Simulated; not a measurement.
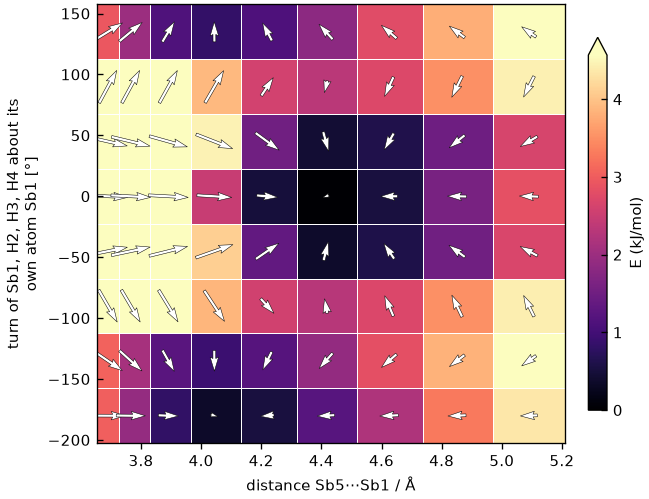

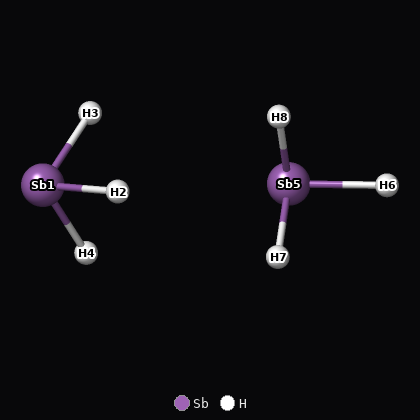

Energy landscape of the pair H₃Sb···H₃Sb. The turn is about an axis along (−0.66, −0.75, −0.05) in the frame of the relaxed pair, normal to the line between the partners. The first coordinate is: distance Sb5···Sb1; the second: turn of Sb1, H2, H3, H4 about its own atom Sb1. Grid: 9 × 8 points. Points are written as (first, second). Energies are in kJ/mol, from the lowest grid point. Theory: RKS PBE-D4/def2-SVPD.

Drawn: one coloured cell a grid point, arrows along the force (downhill), their lengths compressed, one colour for all values above the top of the scale. The second picture is the structure at the lowest point.

**Where are the lowest and the highest points?**

The lowest grid point is at (4.415 Å, 0°). Some other grid points that lie below all their computed neighbours, which need not make them true minima: (4.044 Å, −180°) (0.34 kJ/mol higher). The highest grid point, (3.690 Å, 45°), lies 23.2 kJ/mol above the lowest.

Each point was launched as `dft run input.yaml --threads 1 --pin off --max-ram 2560MiB --backend cpu --events-out ev --progress --plain --runs-dir out`. Time for the 72 points that were run: 11 min on 1 thread of Arm Neoverse V2, with other jobs on the host.
